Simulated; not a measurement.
# Si2As4W (MoSi2N4-type monolayer): band gap by G0W0 on LDA

Wanted: the gap of Si2As4W (MoSi2N4-type monolayer) with a many-body correction, and the time that it takes.

Method: LDA, then G0W0 on it, plane waves, PAW.

### Step 1. The structure

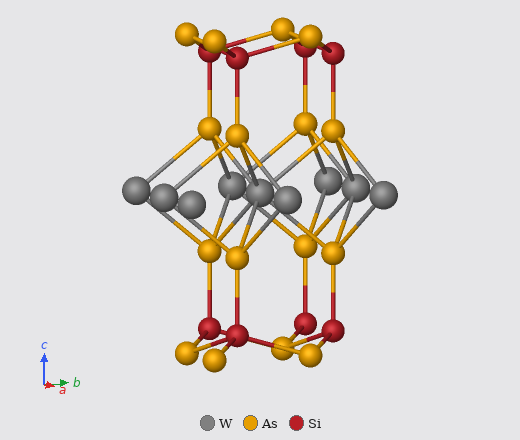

The starting structure, seen from the side, with the c axis up (tungsten grey, arsenic orange, silicon red). 2×2×1 cells are drawn. Bonds to atoms that aren't drawn are left out. Some periodic images of atoms are drawn too.

The cell holds 7 atoms: 1 W, 4 As and 2 Si. Cell: a = 3.797 Å, b = 3.797 Å, c = 45.900 Å, α = 90.0°, β = 90.0°, γ = 120.0°. Vacuum lies along c.

The start is a generated structure, not a measured one. Spin-orbit coupling is left out unless a step names it. The Coulomb interaction is cut off across the vacuum.

The logs state that the PAW files were generated under PBE.

### Step 2. Relaxation

The structure is relaxed first.

This step: DFT, LDA, plane waves, PAW; PAW set soft_1.

input.yaml reads:

```yaml
crystal:
  lattice:
    - [3.7970499, 0.0, 0.0]
    - [-1.89852495, 3.2883416728, 0.0]
    - [0.0, 0.0, 45.9]
  atoms:
    - { symbol: W, position: [0.0, 0.0, 0.5] }
    - { symbol: As, position: [0.3333333333, 0.6666666667, 0.5390766797] }
    - { symbol: As, position: [0.3333333333, 0.6666666667, 0.4609233203] }
    - { symbol: Si, position: [0.3333333333, 0.6666666667, 0.5886365926] }
    - { symbol: Si, position: [0.3333333333, 0.6666666667, 0.4113634074] }
    - { symbol: As, position: [0.6666666667, 0.3333333333, 0.6018682308] }
    - { symbol: As, position: [0.6666666667, 0.3333333333, 0.3981317692] }
  periodic: [true, true, false]
kpoints:
  mp_grid: { grid: [6, 6, 1] }
hamiltonian:
  xc: lda
  pseudopotentials: { kind: paw, paw: { folder: soft_1 }, xc_functional: pbe }
scf:
  occupations: { method: fermi_dirac, width: 0.02 }
relax:
  f_tol: 0.01
  max_steps: 100
  cell: {}
```

Command:

```sh
$ dft run input.yaml --threads 4 --pin off --max-ram 17510MiB --backend cpu --events-out ev --progress --plain --runs-dir out
```

Numbers of over 12 decimals in the logs are rounded to 6 here.

The program printed:

```text
Engine: dft, aarch64-unknown-linux-gnu
Pseudopotentials: kind: paw
Pseudopotential: W, paw, valence charge 14, recommended cutoff 420 eV (normal), soft_1/W.paw
Pseudopotential: As, paw, valence charge 15, recommended cutoff 420 eV (normal), soft_1/As.paw
Pseudopotential: Si, paw, valence charge 4, recommended cutoff 420 eV (normal), soft_1/Si.paw
Functional definition: SPW92
  exchange = slater_x
  correlation = pw_c
Crystal: 7 atoms, lattice volume = 573.107 Å³
Basis set: ecut = 420 eV, 11205 PW (Γ)
Bands: 50, of which v1, the nominal top of the filled ones, is band 41 counted from 1 (40 counted from 0)
Symmetry: 12 space group operations
Space group: P-6m2 (ITA 187), of the structure as read, at distance tolerance 8.3e-5 Å
k-points: 7 of 36 (time reversal used)
Non-local potential: W, projectors of the file, l = 0: 3, l = 1: 2, l = 2: 2, l = 3: 1
Non-local potential: As, projectors of the file, l = 0: 2, l = 1: 2, l = 2: 3, l = 3: 1
Non-local potential: Si, projectors of the file, l = 0: 2, l = 1: 2, l = 2: 1
PAW form: soft (Blöchl's): semilocal exchange-correlation on the pseudo side does not see the compensation charge
PAW frozen core: W, regenerated for the run's functional, and the local potential with it (the file was generated under x = pbe(κ = 0.804, μ = 0.219515), c = pbe(β = 0.066725))
PAW frozen core: As, regenerated for the run's functional, and the local potential with it (the file was generated under x = pbe(κ = 0.804, μ = 0.219515), c = pbe(β = 0.066725))
PAW frozen core: Si, regenerated for the run's functional, and the local potential with it (the file was generated under x = pbe(κ = 0.804, μ = 0.219515), c = pbe(β = 0.066725))
PAW one-centre angular grid: W, 590 points (default); XC on 64 Gauss nodes
PAW one-centre angular grid: As, 590 points (default); XC on 64 Gauss nodes
PAW one-centre angular grid: Si, 110 points (default); XC on 64 Gauss nodes
Initial density: superposition of atomic densities (neutral atoms: chi_scale 0, normalization atom)
Initial wavefunctions: pseudopotential atomic-orbital guess
Functional: x = slater, c = lda
SCF iter   1: F=—  HF=-30440.098687 eV  |F-HF|=—  |Δ(HF+E_count)|=         —  Δρ=2.04e-2  dr2=3.89e0  ethr=3.10e-3  ⟨swp⟩=12.7  Hψ=1898  notcnv=0  defer=1
preconditioner: auto → LDOS  [insulator: Δε(μ)=0.081 eV  Ē_g=7.892 eV  σ=0.020 eV  W_gap=0.75  n_scr=70 (ndim 8)  ℏωp=9.0 eV  f_vac=0.707  D(μ)=1.75/eV (n_scr^D=10)  ε∞_Penn≈2.3  β→1.0]
SCF iter   2: F=—  HF=-30439.577550 eV  |F-HF|=—  |Δ(HF+E_count)|=   5.21e-1  Δρ=1.38e-2  dr2=2.78e0  ethr=3.10e-3  ⟨swp⟩=4.0  Hψ=857  notcnv=0  defer=15
SCF iter   3: F=—  HF=-30439.203764 eV  |F-HF|=—  |Δ(HF+E_count)|=   3.74e-1  Δρ=4.66e-3  dr2=3.47e-1  ethr=3.10e-3  ⟨swp⟩=3.7  Hψ=612  notcnv=0  defer=15
SCF iter   4: F=—  HF=-30439.144986 eV  |F-HF|=—  |Δ(HF+E_count)|=   5.88e-2  Δρ=1.19e-3  dr2=2.88e-2  ethr=4.23e-4  ⟨swp⟩=3.6  Hψ=620  notcnv=0  defer=17
SCF iter   5: F=—  HF=-30439.138942 eV  |F-HF|=—  |Δ(HF+E_count)|=   6.04e-3  Δρ=4.93e-4  dr2=3.56e-3  ethr=3.51e-5  ⟨swp⟩=3.1  Hψ=588  notcnv=0  defer=17
SCF iter   6: F=—  HF=-30439.138564 eV  |F-HF|=—  |Δ(HF+E_count)|=   3.78e-4  Δρ=1.38e-4  dr2=2.14e-4  ethr=4.35e-6  ⟨swp⟩=3.1  Hψ=604  notcnv=0  defer=17
SCF iter   7: F=—  HF=-30439.138566 eV  |F-HF|=—  |Δ(HF+E_count)|=   1.52e-6  Δρ=4.82e-5  dr2=1.08e-4  ethr=2.62e-7  ⟨swp⟩=3.0  Hψ=677  notcnv=0  defer=17
SCF iter   8: F=—  HF=-30439.138571 eV  |F-HF|=—  |Δ(HF+E_count)|=   5.16e-6  Δρ=2.90e-5  dr2=1.02e-5  ethr=1.32e-7  ⟨swp⟩=2.0  Hψ=380  notcnv=0  defer=17
SCF iter   9: F=—  HF=-30439.138625 eV  |F-HF|=—  |Δ(HF+E_count)|=   5.39e-5  Δρ=1.05e-5  dr2=1.55e-6  ethr=1.24e-8  ⟨swp⟩=3.7  Hψ=682  notcnv=0  defer=17
SCF iter  10: F=—  HF=-30439.138625 eV  |F-HF|=—  |Δ(HF+E_count)|=   3.36e-7  Δρ=3.24e-6  dr2=2.12e-7  ethr=1.89e-9  ⟨swp⟩=3.7  Hψ=702  notcnv=0  defer=17
SCF iter  11: F=-30439.138625 eV  HF=-30439.138625 eV  |F-HF|=2.13e-8  |Δ(HF+E_count)|=   3.19e-8  Δρ=9.03e-7  dr2=2.75e-8  ethr=1.22e-10  ⟨swp⟩=6.3  Hψ=1397  notcnv=0
SCF 1 converged in 11 iterations: F = -30439.138625 eV  dr2 = 2.75e-8
  greatest PAW one-centre occupation: 0.999 electrons in one spin orbital (limit 2), on the As atom at site 2 (counted from 0), in its partial waves of l = 2
relax step   1: F+E_penalty+E_count = -30439.13862498 eV  Δ(F+E_penalty+E_count) = +0.000e0 eV  max|allowed force component| = 4.455e0 eV/Å  Δτ_max = 0.0000 Å  P = -11.057 N/m  Ω = 573.107 Å³  fix = [c, alpha, beta]  reactions: c -0.000 N/m  (11 SCF iters, dr2 threshold 1.00e-7 eV, accepted)
[... from here on, the SCF cycles and remarks between the steps are left out ...]
relax step   2: F+E_penalty+E_count = -30441.20795033 eV  Δ(F+E_penalty+E_count) = -2.069e0 eV  max|allowed force component| = 2.194e0 eV/Å  Δτ_max = 0.1947 Å  P = -11.319 N/m  Ω = 562.558 Å³  energy of the carried Pulay correction = +4.619e-4 eV  fix = [c, alpha, beta]  reactions: c -0.000 N/m  (9 SCF iters, dr2 threshold 7.00e-7 eV, accepted)
relax step   3: F+E_penalty+E_count = -30442.46331184 eV  Δ(F+E_penalty+E_count) = -1.255e0 eV  max|allowed force component| = 9.027e-1 eV/Å  Δτ_max = 0.1960 Å  P = -7.376 N/m  Ω = 531.849 Å³  energy of the carried Pulay correction = +1.857e-3 eV  fix = [c, alpha, beta]  reactions: c -0.000 N/m  (9 SCF iters, dr2 threshold 7.00e-7 eV, accepted)
relax step   4: F+E_penalty+E_count = -30442.71694515 eV  Δ(F+E_penalty+E_count) = -2.536e-1 eV  max|allowed force component| = 2.022e-1 eV/Å  Δτ_max = 0.0809 Å  P = -0.739 N/m  Ω = 502.864 Å³  energy of the carried Pulay correction = +3.247e-3 eV  fix = [c, alpha, beta]  reactions: c -0.000 N/m  (8 SCF iters, dr2 threshold 7.00e-7 eV, accepted)
relax step   5: F+E_penalty+E_count = -30442.72393504 eV  Δ(F+E_penalty+E_count) = -6.990e-3 eV  max|allowed force component| = 9.762e-2 eV/Å  Δτ_max = 0.0414 Å  P = +0.405 N/m  Ω = 501.159 Å³  energy of the carried Pulay correction = +3.331e-3 eV  fix = [c, alpha, beta]  reactions: c +0.000 N/m  (7 SCF iters, dr2 threshold 7.00e-7 eV, accepted)
relax step   6: F+E_penalty+E_count = -30442.72482346 eV  Δ(F+E_penalty+E_count) = -8.884e-4 eV  max|allowed force component| = 1.744e-2 eV/Å  Δτ_max = 0.0121 Å  P = +0.044 N/m  Ω = 501.153 Å³  energy of the carried Pulay correction = +3.331e-3 eV  fix = [c, alpha, beta]  reactions: c +0.000 N/m  (6 SCF iters, dr2 threshold 5.96e-7 eV, accepted)
relax step   7: F+E_penalty+E_count = -30442.72485484 eV  Δ(F+E_penalty+E_count) = -3.137e-5 eV  max|allowed force component| = 1.593e-3 eV/Å  Δτ_max = 0.0022 Å  P = +0.010 N/m  Ω = 501.400 Å³  energy of the carried Pulay correction = +3.319e-3 eV  fix = [c, alpha, beta]  reactions: c +0.000 N/m  (6 SCF iters, dr2 threshold 1.90e-8 eV, accepted)
relax step   8: F+E_penalty+E_count = -30442.72234790 eV  Δ(F+E_penalty+E_count) = +2.507e-3 eV  max|allowed force component| = 1.554e-3 eV/Å  Δτ_max = 0.0000 Å  P = -0.007 N/m  Ω = 501.400 Å³  fix = [c, alpha, beta]  reactions: c -0.000 N/m  stress off target by 7.23e-3 N/m on what of the cell is left free  SCF on the basis re-selected at this cell (its energy is not comparable with the rows above)  (7 SCF iters)
basis re-selected at this cell: Δ(F+E_penalty+E_count) = +2.507e-3 eV, ΔP = -0.017 N/m vs the last step (what re-selecting the basis moved, of the pressure what is left beyond the Pulay correction that the steps carried, after the strain that the cell walked since its last selection, with what the two solves' SCF thresholds leave and, on support functions, any second-order correction that the steps lacked; it is no measure of the basis error at this ecutwfc). The dense FFT grid was sized anew with the basis: this SCF ran on 24×24×320 points, the steps before it on 27×27×320, so part of this shift can come from that change (see relax.cell in the input reference). [rest of the remark cut]
SCF converged after 7 iterations
Free energy (F): -30442.722348 eV
Harris-Foulkes:  -30442.722348 eV  (|F-HF|=3.17e-10)
Internal energy: -30442.722348 eV  (E = F + TS)
E sigma→0 (E₀):  -30442.722348 eV
Entropy (-TS):   -0.000000 eV (-0.000 meV/atom)
Fermi energy:    -4.625447 eV
--- Per-component energies (eV) ---
  E_band       = -2388.013912
  E_kinetic    = 901.799026
  E_local      = -434526.001088  (includes V_loc(G=0)·N_el)
  E_nonlocal   = -1528.786978
  E_hartree    = 217018.660393
  E_xc         = -660.768170
  E_vxc        = -626.254271  (∫ρ·V_xc dr)
  E_paw        = -17024.580793  (= ΣΔE_a)
  E_vpaw       = -646.091352  (= ΣTr[D̂ρ^β])
  E_aug_tail   = 0.000184  (compensation charges beyond the density's cutoff)
  E_ewald      = 205368.202252
  E_core_change = 8.752827  (= ΣΔE_core)
  E_smearing   = -0.000000  (= −TS)
  E_closure    = 0.000000  (closes the sum)
  Σ components = -30442.722348   (vs F -30442.722348, Δ=0.00e0)
--- Forces (eV/Å), atoms counted from 1 ---
  atom   1  W      0.00000000     0.00000000     0.00000000
  atom   2  As     0.00000000    -0.00000000     0.00020416
  atom   3  As     0.00000000    -0.00000000    -0.00020416
  atom   4  Si     0.00000000     0.00000000    -0.00155354
  atom   5  Si    -0.00000000     0.00000000     0.00155354
  atom   6  As    -0.00000000     0.00000000     0.00073786
  atom   7  As    -0.00000000     0.00000000    -0.00073786
  max |Σ_I F_I| component: 3.95e-17 eV/Å
--- 2D stress c σ (N/m, compression-positive) ---
       -0.007227       0.000000       0.000000
        0.000000      -0.007227       0.000000
        0.000000       0.000000       0.000000
  P = ½ c Tr σ = -0.0072 N/m
--- Relaxed structure (7 steps of the walk, 7 accepted, 1 SCFs on fresh bases) ---
  F+E_penalty+E_count = -30442.72234790 eV   max|allowed force component| = 1.554e-3 eV/Å   (the final SCF, on the basis selected at the relaxed cell)
  cell:  # Å, volume = 501.3997 Å³
    - [3.551570, 0.0, 0.0]
    - [-1.775785, 3.075750, 0.0]
    - [0.0, 0.0, 45.9]
  atoms:
    - { symbol: W, position: [-4.758098676895717e-17, -5.286776307823465e-17, 0.500000] }
    - { symbol: As, position: [0.333333, 0.666667, 0.532183] }
    - { symbol: As, position: [0.333333, 0.666667, 0.467817] }
    - { symbol: Si, position: [0.333333, 0.666667, 0.582664] }
    - { symbol: Si, position: [0.333333, 0.666667, 0.417336] }
    - { symbol: As, position: [0.666667, 0.333333, 0.606648] }
    - { symbol: As, position: [0.666667, 0.333333, 0.393352] }
```

Wall time 38 s (4 threads of Arm Neoverse V1, shared host); peak memory 0.95 GiB.

The steps of the relaxation:

| step | energy less that of the first step (eV) | largest force component (eV/Å) | volume (Å³) |
| --- | --- | --- | --- |
| 1 | 0.0000 | 4.4550 | 573.11 |
| 2 | -2.0693 | 2.1943 | 562.56 |
| 3 | -3.3247 | 0.9027 | 531.85 |
| 4 | -3.5783 | 0.2022 | 502.86 |
| 5 | -3.5853 | 0.0976 | 501.16 |
| 6 | -3.5862 | 0.0174 | 501.15 |
| 7 | -3.5862 | 0.0016 | 501.40 |
| 8* | -3.5837 | 0.0016 | 501.40 |

Relaxation steps marked * repeat the geometry before them on a plane-wave basis chosen anew for their cell, so energy and pressure can jump there.

The run keeps the 12 symmetry operations that it works with, so distortions that break them were not tested.

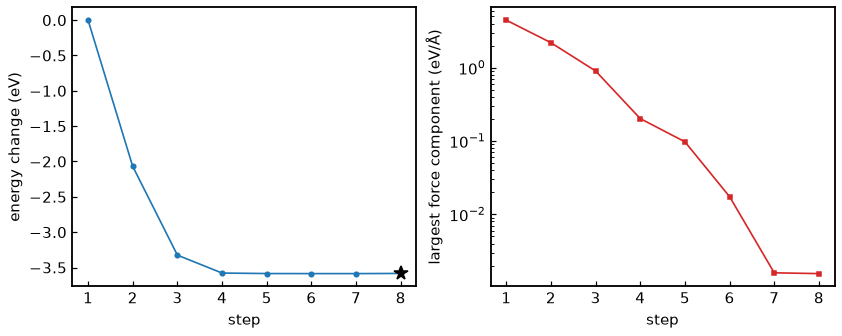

Energy and largest force along the relaxation. Stars mark steps on a basis chosen anew.

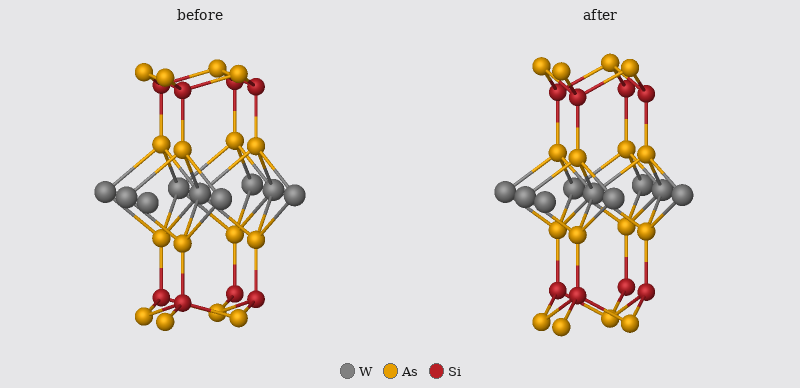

The structure before and after the relaxation, drawn at the same scale. Bonds to atoms that aren't drawn are left out.

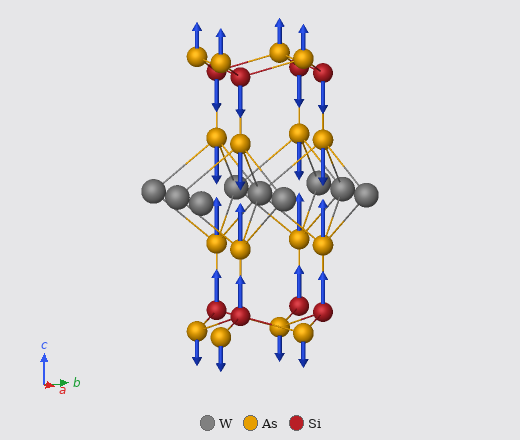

Displacements in the relaxation, exaggerated, measured against the changing cell; the longest in the cell stands for 0.32 Å. Bonds to atoms that aren't drawn are left out. 2×2×1 cells are drawn. Some periodic images of atoms are drawn too.

| cell as run | before | after | change |
| --- | --- | --- | --- |
| a (Å) | 3.797 | 3.552 | -6.5 % |
| b (Å) | 3.797 | 3.552 | -6.5 % |

The atoms that moved most (Å, along periodic axes as changes of fractional coordinates times the final cell, across vacuum about the mean position):

```csv
atom,dx,dy,dz,length
As2,0.000,0.000,-0.316,0.316
As3,0.000,0.000,0.316,0.316
Si4,0.000,0.000,-0.274,0.274
Si5,0.000,0.000,0.274,0.274
As7,0.000,0.000,-0.219,0.219
As6,0.000,0.000,0.219,0.219
```

### Step 3. Bands along the symmetry lines

Levels along a band path and on the mesh show where this functional puts the band edges.

The cell differs from the one that the last finished run ended in (c 45.900 → 42.800 Å).

input.yaml reads:

```yaml
crystal:
  lattice:
    - [3.5515699494, 0.0, 0.0]
    - [-1.7757849747, 3.0757497995, 0.0]
    - [0.0, 0.0, 42.8]
  atoms:
    - { symbol: W, position: [0.0, 0.0, 0.5] }
    - { symbol: As, position: [0.3333333333, 0.6666666667, 0.5345136757] }
    - { symbol: As, position: [0.3333333333, 0.6666666667, 0.4654863243] }
    - { symbol: Si, position: [0.3333333333, 0.6666666667, 0.5886517272] }
    - { symbol: Si, position: [0.3333333333, 0.6666666667, 0.4113482728] }
    - { symbol: As, position: [0.6666666667, 0.3333333333, 0.6143724848] }
    - { symbol: As, position: [0.6666666667, 0.3333333333, 0.3856275152] }
  periodic: [true, true, false]
kpoints:
  mp_grid: { grid: [6, 6, 1] }
  band_path:
    path:
      - [0, 0, 0]
      - [0.5, 0, 0]
      - [0.3333333333333, 0.3333333333333, 0]
      - [0, 0, 0]
    npoints: 10
hamiltonian:
  xc: lda
  pseudopotentials: { kind: paw, paw: { folder: soft_1 }, xc_functional: pbe }
scf:
  occupations: { method: fermi_dirac, width: 0.02 }
  n_extra_bands: 6
output:
  eigenvalues: true
  forces: true
  stress: true
  write_density: true
  write_potential: true
  elf: true
  volumetric_format: npy
```

The program printed:

```text
[...]
Crystal: 7 atoms, lattice volume = 467.536 Å³
Basis set: ecut = 420 eV, 9017 PW (Γ)
Bands: 47, of which v1, the nominal top of the filled ones, is band 41 counted from 1 (40 counted from 0)
Symmetry: 12 space group operations
[...]
k-points: 7 of 36 (time reversal used)
[...]
SCF iter   1: F=—  HF=-30443.667260 eV  |F-HF|=—  |Δ(HF+E_count)|=         —  Δρ=2.19e-2  dr2=3.68e0  ethr=3.10e-3  ⟨swp⟩=12.7  Hψ=1851  notcnv=0
[...]
SCF iter  10: F=-30442.722323 eV  HF=-30442.722323 eV  |F-HF|=1.98e-9  |Δ(HF+E_count)|=   7.14e-8  Δρ=1.77e-6  dr2=3.61e-8  ethr=1.22e-10  ⟨swp⟩=25.4  Hψ=3731  notcnv=0
SCF 1 converged in 10 iterations: F = -30442.722323 eV  dr2 = 3.61e-8
[...]
NSCF: frozen V_eff on 31 k-points
WARN: The output density's exchange-correlation potential varies sharply where the density is thin. Do not read a vacuum level from v_tot or v_xc, or from such a field of the output density. On a cell that repeats whose density bears no net charge and no dipole along the vacuum's axis use v_es (v_loc + v_h of the components); under efield.dipole_correction with no amplitude use v_es + v_field, which holds any externa [...]
SCF converged after 10 iterations
Free energy (F): -30442.722323 eV
[...]
Internal energy: -30442.722323 eV  (E = F + TS)
E sigma→0 (E₀):  -30442.722323 eV
Entropy (-TS):   -0.000000 eV (-0.000 meV/atom)
Fermi energy:    -4.626068 eV
[...]
--- Forces (eV/Å), atoms counted from 1 ---
  atom   1  W      0.00000000     0.00000000     0.00000000
  atom   2  As     0.00000000    -0.00000000     0.00017549
  atom   3  As     0.00000000    -0.00000000    -0.00017549
  atom   4  Si     0.00000000     0.00000000    -0.00160875
  atom   5  Si    -0.00000000     0.00000000     0.00160875
  atom   6  As    -0.00000000     0.00000000     0.00043752
  atom   7  As    -0.00000000     0.00000000    -0.00043752
  max |Σ_I F_I| component: 5.54e-17 eV/Å
--- 2D stress c σ (N/m, compression-positive) ---
       -0.007184       0.000000       0.000000
        0.000000      -0.007184       0.000000
        0.000000       0.000000       0.000000
  P = ½ c Tr σ = -0.0072 N/m
--- Band table (eV; the first three rows and the last of 7) ---
  k-point 0: bands = [... 37 lower, -5.7096, -5.6639, -5.6639, -5.2578, -2.4191, -2.4075, -2.1876, -2.1876, ... 2 higher]
  k-point 1: bands = [... 37 lower, -6.3586, -6.2444, -6.0934, -5.4426, -3.0928, -2.9525, -2.1158, -2.1080, ... 2 higher]
  k-point 2: bands = [... 37 lower, -7.0181, -6.4216, -6.3120, -5.9974, -3.6856, -3.4977, -3.3413, -2.8689, ... 2 higher]
  k-point 6: bands = [... 37 lower, -7.1699, -6.9768, -6.9067, -4.8774, -4.3747, -3.8128, -2.9287, -2.7032, ... 2 higher]
```

It took 15 s on 4 threads; peak memory 1 GiB.

In the SCF lines HF is the Harris–Foulkes energy and dr2 the Hartree energy of the density residual, in eV; the loop may stop once dr2 is under the threshold and the program's other checks hold. Hψ counts applications of the Hamiltonian.

Numbers from this step:

| Quantity | Value |
| --- | --- |
| filled bands | 41 |
| gap | 0.5027 eV |
| valence top at | K |
| conduction bottom at | K |
| least direct gap | 0.5027 eV |
| cell height | 42.80 Å |
| thickness between outer atoms | 9.790 Å |
| ionisation potential (top face) | 4.877 eV |
| electron affinity (top face) | 4.375 eV |

Over mesh and path the gap is 0.503 eV, direct, at k = (0.333, 0.333, 0.000). The program's warnings for this run: xc potential rough in thin density.

The electronic bands at the labelled points (eV, zero at the top of the highest nominally filled band):

```
point  band 38  band 39  band 40  band 41  band 42  band 43  band 44  band 45
    Γ    -0.83    -0.79    -0.79    -0.38     2.46     2.47     2.69     2.69
    M    -2.44    -1.53    -1.17    -0.86     1.23     1.26     1.34     1.41
    K    -2.29    -2.10    -2.03     0.00     0.50     1.06     1.95     2.17
    Γ    -0.83    -0.79    -0.79    -0.38     2.46     2.47     2.69     2.69
```

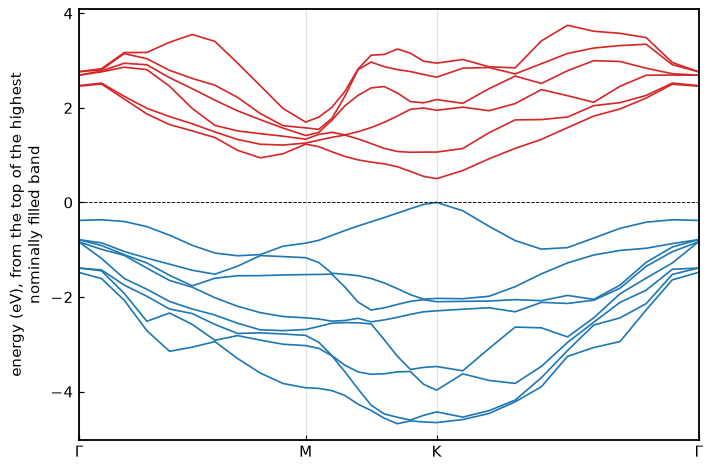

Electronic bands along the path; lines of filled and empty bands in two colours.

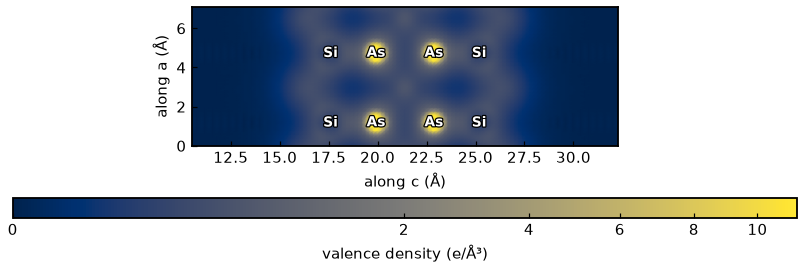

Valence density in the ca plane at fractional y = 0.667, with atoms of As and Si within 0.2 Å of it. It is the smooth field of the valence electrons, not physical close to the nuclei. The colour scale is stretched toward low values. The far vacuum is left out of the map.

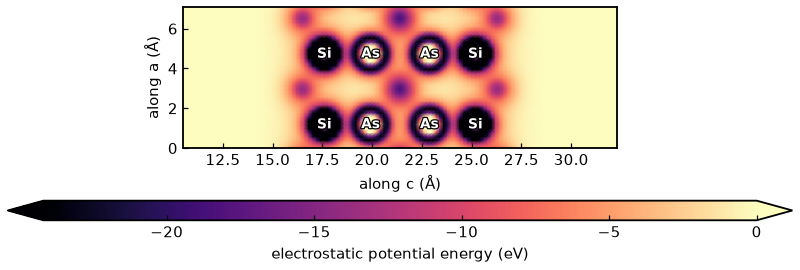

Electrostatic potential energy in the ca plane at fractional y = 0.667, with atoms of As and Si within 0.2 Å of it. With pseudopotentials it is smooth inside the atoms' cores, unlike the true potential. The far vacuum is left out of the map.

(Part 1 of 2 ends here.)

[Paths, hosts, dates, memory and timing lines, banners, echoed tables and standing remarks are left out of the program output.]

[Logs are printed without paths, hosts, clocks, repeated set-up lines and the standing remarks that a program may print on its own settings, such as how far it seeks lower states.]

[Runs of the session that timed out or met a known fault of the program may be left out.]

[Cells called generated may have been cut or substituted from an entry of the Crystallography Open Database or the Materials Project.]

[Hosts, paths, dates, database ids (printed as entryN), source tags and the programs' standing remarks are cut or masked in the printed files.]
